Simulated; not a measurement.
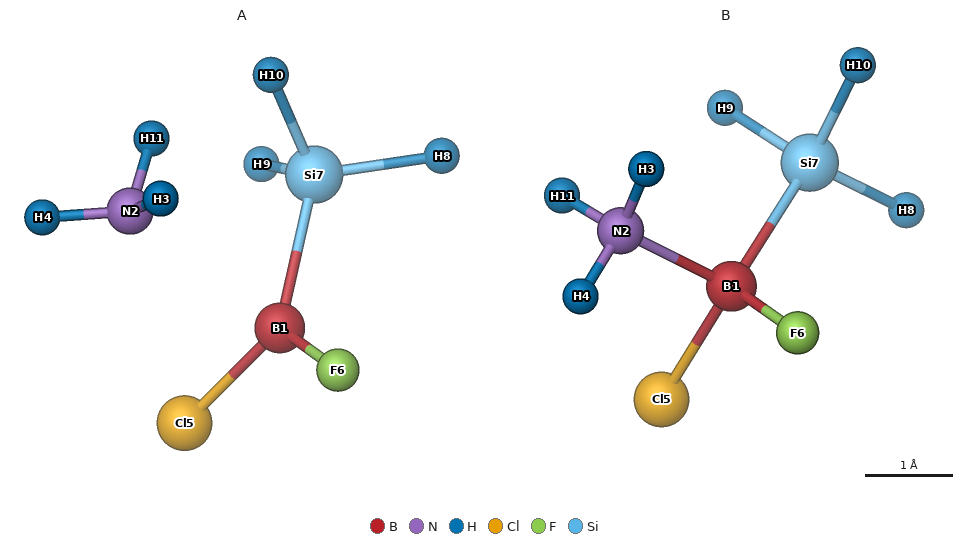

Two geometries of BSiNH₆ClF, drawn at one scale. One is the start of a relaxation, the other its converged end. A ball-and-stick model, seen from a free direction.

Theory: RKS CAM-B3LYP-D4/def2-SVP. (no spin polarisation; force threshold 0.03 eV/Å; at most 50 steps)

Which one is relaxed?

Answer. Structure B is the relaxed one. The run was meant to prepare an end point of a later path (reaction) calculation, from a guessed geometry; whether the relaxed structure still is that end point isn't judged here. The energy falls by 22.4 kcal/mol in 17 geometry steps. Largest force component: 1 eV/Å at the start, 0.0098 eV/Å at the end. The largest move after the best rigid fit is that of H10, 1.20 Å. By element the largest moves are H 1.20 Å, B 0.77 Å, F 0.69 Å, N 0.43 Å, Cl 0.38 Å, Si 0.22 Å. Some distances before and after: B1–N2 2.739 → 1.644 Å, B1–Cl5 1.767 → 1.863 Å, B1–Si7 1.977 → 2.043 Å, B1–F6 1.322 → 1.377 Å. New bonds form, among them: B1–N2 (2.74 → 1.64 Å). Among the angles between lasting bonds that change: Cl5–B1–Si7 120.0° → 111.7°, F6–B1–Si7 122.2° → 115.9°, Cl5–B1–F6 117.0° → 112.3°. Cost: 33 s on 4 threads of Intel(R) Xeon(R) Platinum 8488C (Sapphire Rapids) (shared host), peak memory 0.31 GiB.
